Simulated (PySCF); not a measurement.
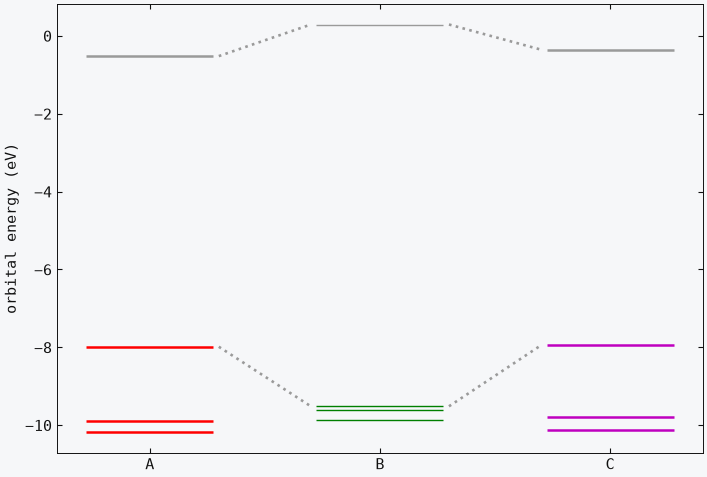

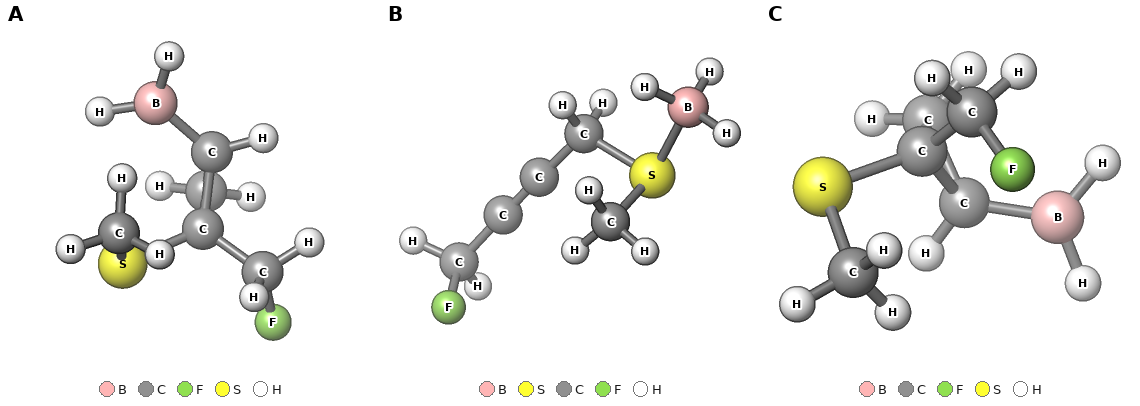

Related molecules: A is C₅H₁₀BFS, SMILES B[C@@H]1C[C@]1(CF)SC; B is C₅H₁₀BFS, SMILES [BH3-][S@@+](C)CC#CCF; C is C₅H₁₀BFS, SMILES B[C@@H]1C[C@@]1(CF)SC. Frontier orbital energies, CAM-B3LYP/def2-SVPD, PySCF, at a GFN2-xTB geometry (no frequency check); drawn are at most three filled levels and, in grey, the LUMO with any level within 0.03 eV of it; dotted lines join the HOMOs and the LUMOs.

What does the change do to the frontier levels?

Answer. From A to B the HOMO falls by 1.53 eV and the LUMO rises by 0.81 eV, so the separation goes from 7.47 to 9.81 eV. From A to C the HOMO hardly moves and the LUMO rises by 0.17 eV, so the separation goes from 7.47 to 7.59 eV.

Caveats, for all or some of the runs: empty levels above zero depend strongly on the basis; one conformer of a flexible molecule; the tight-binding geometry is rougher than a DFT one and adds to the error.

Timing: 3 timed runs behind this (TDDFT CAM-B3LYP/def2-SVPD; inputs of 18 atoms) took 2.1 to 2.3 min of wall time each, on one thread of Arm Neoverse N1. The hosts were shared with other jobs.
